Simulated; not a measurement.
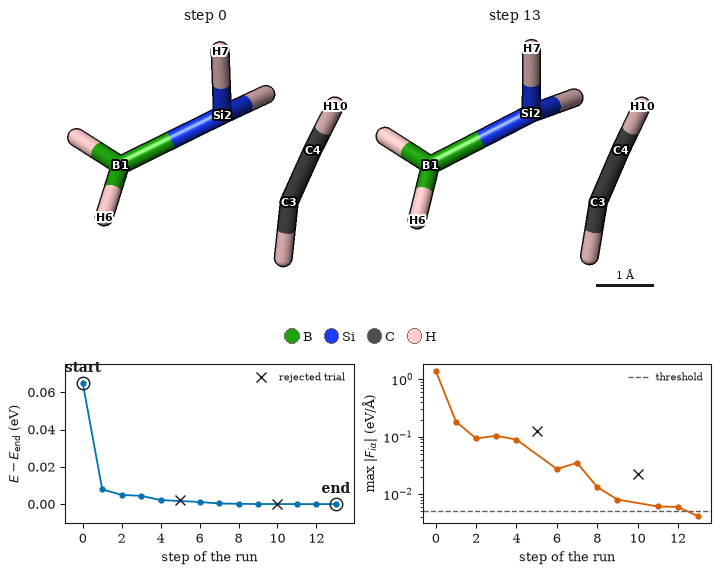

First and last geometry of a relaxation of C$_{2}$H$_{6}$BSi (charge +1), with the history of the run. The picture is a stick view, seen from a free direction.



Computed with an electronic-structure code, RKS PBE0-D4/def2-TZVP.

The input:
```yaml
crystal:
  periodic: [false, false, false]
  atoms:
    - {symbol: B, position_ang: [-0.640282, 1.505254, -0.989597]}
    - {symbol: Si, position_ang: [0.475777, -0.136539, -0.584604]}
    - {symbol: C, position_ang: [-0.636162, -0.990298, 1.006292]}
    - {symbol: C, position_ang: [0.485414, -1.080735, 1.532592]}
    - {symbol: H, position_ang: [-0.472792, 1.955067, -2.103075]}
    - {symbol: H, position_ang: [-1.374002, 2.007376, -0.172152]}
    - {symbol: H, position_ang: [1.809637, 0.302268, -0.042517]}
    - {symbol: H, position_ang: [0.614255, -1.289293, -1.525352]}
    - {symbol: H, position_ang: [-1.716001, -1.088786, 0.852304]}
    - {symbol: H, position_ang: [1.454157, -1.184313, 2.026110]}
basis:
  gaussian: {orbitals: def2-TZVP}
total_charge: 1
hamiltonian: {xc: pbe0, dispersion: d4}
relax: {f_tol: 0.005, max_steps: 200}
```

Command:
```bash
dft run in.yaml --threads 2 --pin off --events-out ev --progress --plain --max-ram 4352MiB
```

### What do the curves and the structures tell?

It converged. The energy falls by 0.065 eV in 11 accepted moves (13 points after the start). Largest force component: 1.4 eV/Å at the start, 0.0041 eV/Å at the end. The line search rejected the trial steps at points 5, 10 of the run, counted from 0. H6 moves most after the best rigid fit: 0.13 Å. Largest moves by element: H 0.13 Å, Si 0.03 Å, C 0.03 Å, B 0.02 Å. Near-neighbour distances that change, for instance: C3–C4 1.242 → 1.216 Å, B1–H5 1.213 → 1.190 Å, Si2–H7 1.505 → 1.483 Å, C3–H9 1.095 → 1.075 Å. Bond angles that change, for instance: C4–C3–H9 160.6° → 165.0°, B1–Si2–H7 108.9° → 112.2°, B1–Si2–H8 123.4° → 121.0°.

The PBE0-D4/def2-TZVP run behind this (10 atoms in its input) needed 56 s on 2 threads of Arm Neoverse V1. The host was shared with other jobs. The program was a development build.
